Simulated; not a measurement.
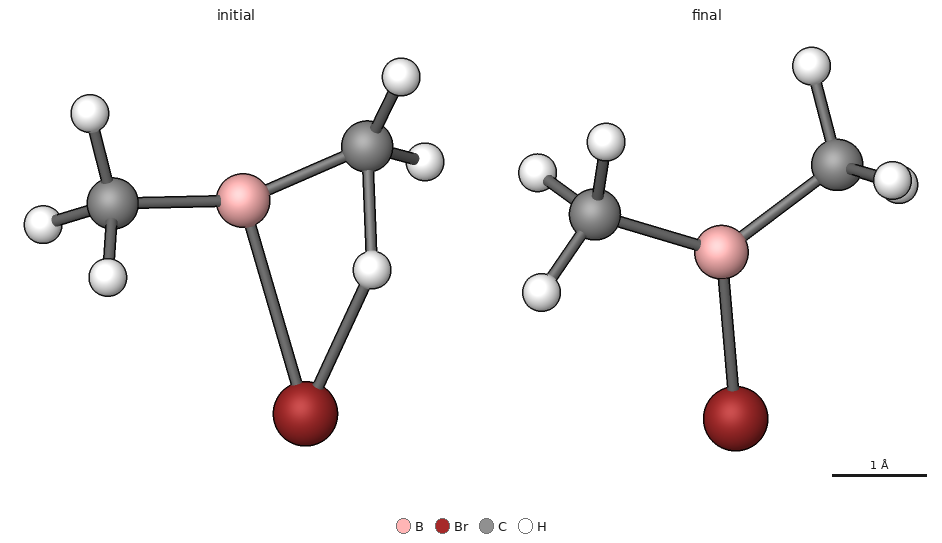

The structure of C2H6BBr (started from a transition state, displaced along its imaginary mode) before (left) and after (right) a relaxation, at one scale.

The picture is a ball-and-stick view, seen at a tilt.

All numbers below come from RKS PBE0-D4/def2-TZVP. Settings: force threshold 0.005 eV/Å; at most 200 steps.

> What changed between the two?

The energy falls by 59.3 kcal/mol in 29 accepted moves (32 points after the start). Largest force component: 1.8 eV/Å at the start, 0.0038 eV/Å at the end. The line search rejected the trial steps at points 10, 15, 24 of the run, counted from 0. The atom that moves furthest after the best rigid fit is an H atom (1.29 Å). By element the largest moves are H 1.29 Å, B 0.56 Å, Br 0.49 Å, C 0.21 Å. Some distances before and after: Br–H 1.819 → 3.429 Å, B–H 1.575 → 2.148 Å, B–Br 2.434 → 1.937 Å, C–H 1.355 → 1.100 Å. Bonds break, among them: Br–H (1.82 → 3.43 Å). Bond angles that change, for instance: B–C–H 68.0° → 106.8°, C–B–C 151.9° → 124.3°, Br–B–C 95.7° → 117.9°.

Timing: a run of the PBE0-D4/def2-TZVP calculation behind this (10 atoms in its input) took 83 s of wall time on 4 threads of Arm Neoverse V2. The command was `dft run in.yaml --threads 4 --pin off --events-out ev --progress --plain --max-ram 9574MiB`. The host was shared with other jobs. The program was a development build.
